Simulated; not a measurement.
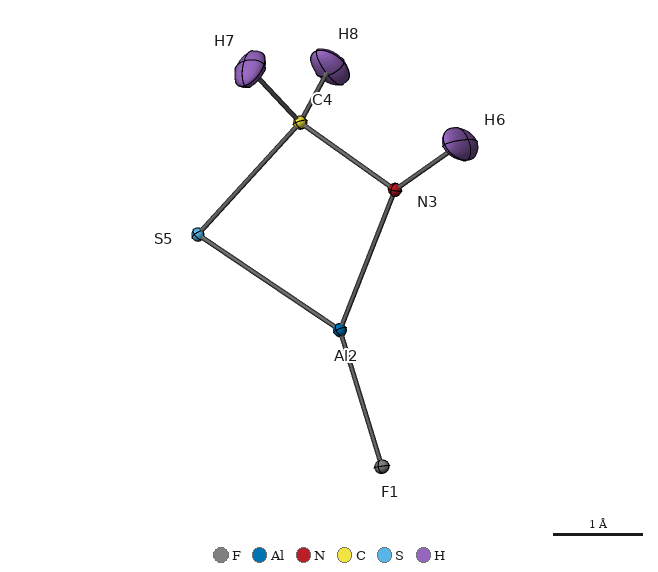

Displacement ellipsoids at the 50 % level, from the internal vibrations of the free molecule (harmonic, no overall translation or rotation; no half-axis is drawn under 0.075 Å). Vibrations computed with RKS PBE0-D4/def2-TZVP. Temperature: 200 K.

**Which atom moves most?**

H6, with U_eq = 0.0238 Å².

**Does H6 move more along its bond or across it?**

Across it: the root-mean-square amplitude is 0.077 Å along the bond and up to 0.220 Å across, since bending and torsion are softer than stretching.

List U_eq and the three principal root-mean-square amplitudes for each kind of atom.

```
  atom  U_eq (Å²)   rms amplitudes (Å)
    F1     0.0025  0.036, 0.051, 0.060
   Al2     0.0019  0.027, 0.042, 0.056
    N3     0.0023  0.038, 0.044, 0.058
    C4     0.0025  0.039, 0.042, 0.065
    S5    0.00070  0.016, 0.024, 0.036
    H6     0.0238  0.076, 0.130, 0.220
H7, H8     0.0185  0.085, 0.122, 0.183
```

Time and hardware: the PBE0-D4/def2-TZVP vibrational analysis behind this (8 atoms in its input) took 2.7 min on 2 threads of Arm Neoverse V2. Command: `dft run in.yaml --threads 2 --pin off --events-out ev --progress --plain --max-ram 4352MiB`. The host was shared with other jobs. The program was a development build.
